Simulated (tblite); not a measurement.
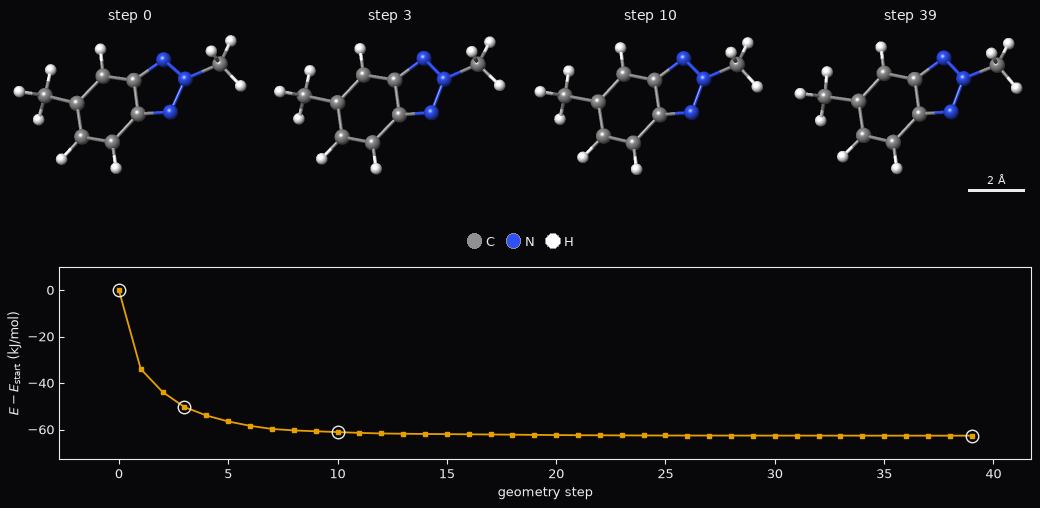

Frames of a relaxation of C8H9N3, marked on the history of the run. The picture is a ball-and-stick view, seen at a tilt.

The calculation used GFN2-xTB geometry optimisation, gas phase (tblite). 

**What happens along the run?**

After 39 geometry steps the energy has fallen by 62.7 kJ/mol. The largest move after the best rigid fit is that of an H atom, 0.17 Å. By element the largest moves are H 0.17 Å, C 0.11 Å, N 0.08 Å. Near-neighbour distances that change, for instance: C–C 1.383 → 1.429 Å, C–N 1.473 → 1.431 Å, C–C 1.464 → 1.499 Å, C–H 1.126 → 1.090 Å. Among the angles between lasting bonds that change: N–N–N 108.7° → 117.2°, N–N–C 128.3° → 121.4°, N–C–H 104.4° → 110.2°. The run took 0.31 s on 1 thread of Intel(R) Xeon(R) Platinum 8488C, on a shared host. From step 0 to 3: a C atom moves most (0.08 Å), energy −50.3 kJ/mol. From step 3 to 10: an H atom moves most (0.10 Å), energy −10.8 kJ/mol. From step 10 to 39: an H atom moves most (0.08 Å), energy −1.55 kJ/mol.

```csv
step,"E − E(0), kJ/mol"
0,0.00
1,-33.96
2,-43.84
3,-50.33
4,-53.96
5,-56.53
6,-58.40
7,-59.76
8,-60.39
9,-60.76
10,-61.11
12,-61.70
13,-61.82
15,-61.99
16,-62.07
18,-62.22
19,-62.31
21,-62.45
22,-62.50
24,-62.56
25,-62.58
27,-62.60
28,-62.61
30,-62.62
31,-62.63
33,-62.64
34,-62.64
36,-62.65
37,-62.65
39,-62.65
```
